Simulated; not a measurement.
# Li3Ti: the cost of one run

Program: an electronic-structure code. Level of theory: DFT PBE, scalar-relativistic, plane waves, PAW. These are calculated values, not measurements.

### Step 1. The starting structure

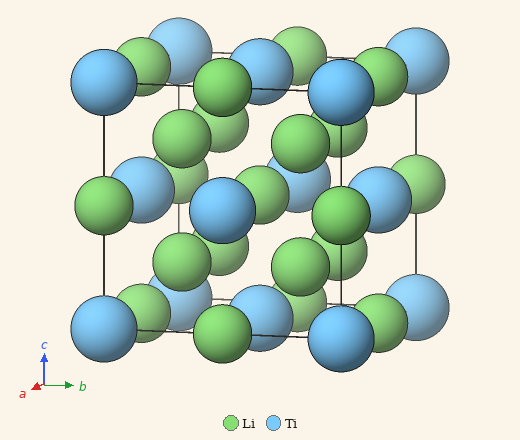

Start, viewed slightly off an axis; lithium green, titanium blue. Atoms on the faces are drawn again on the opposite ones. The cell drawn here is the conventional one.

As a file:

```cif
data_structure
_symmetry_space_group_name_H-M 'P 1'
_symmetry_Int_Tables_number 1
_cell_length_a 4.3482
_cell_length_b 4.3482
_cell_length_c 4.3482
_cell_angle_alpha 60.000
_cell_angle_beta 60.000
_cell_angle_gamma 60.000
_cell_volume 58.13
loop_
_atom_site_label
_atom_site_type_symbol
_atom_site_fract_x
_atom_site_fract_y
_atom_site_fract_z
_atom_site_occupancy
Li1 Li 0.50000 0.50000 0.50000 1
Li2 Li 0.25000 0.25000 0.25000 1
Li3 Li 0.75000 0.75000 0.75000 1
Ti1 Ti 0.00000 0.00000 0.00000 1
```

This is candidate A: BiF3 (D0_3) type (Fm-3m, No. 225).

(A quick probe on a coarse mesh, which set the mesh and smearing, is not shown.)

### Step 3. Coarse relaxation (candidate A)

input.yaml

```yaml
crystal:
  lattice:
    - [0.0, 3.0746489436, 3.0746489436]
    - [3.0746489436, 0.0, 3.0746489436]
    - [3.0746489436, 3.0746489436, 0.0]
  atoms:
    - { symbol: Li, position: [0.5, 0.5, 0.5] }
    - { symbol: Li, position: [0.25, 0.25, 0.25] }
    - { symbol: Li, position: [0.75, 0.75, 0.75] }
    - { symbol: Ti, position: [0.0, 0.0, 0.0] }
basis:
  ecutwfc: 420
kpoints:
  mp_grid: { grid: [6, 6, 6] }
hamiltonian:
  xc: pbe
scf:
  occupations: { method: gaussian, width: 0.1 }
  lower_state_search: "off"
output:
  forces: true
  stress: true
  eigenvalues: true
relax:
  adjacent_minimum: "off"
  f_tol: 0.04
  max_steps: 70
  cell: { stress_tol: 0.4 }
```

Started as:

```console
dft run input.yaml --threads 1 --pin off --max-ram 2560MiB --backend cpu --events-out ev --progress --plain --runs-dir out
```

**Question.** How long does this run take on 1 thread of Intel Xeon 6975P-C (Granite Rapids), shared host, and how much memory does it need?

About 2.3 s, with a peak of 0.39 GiB.
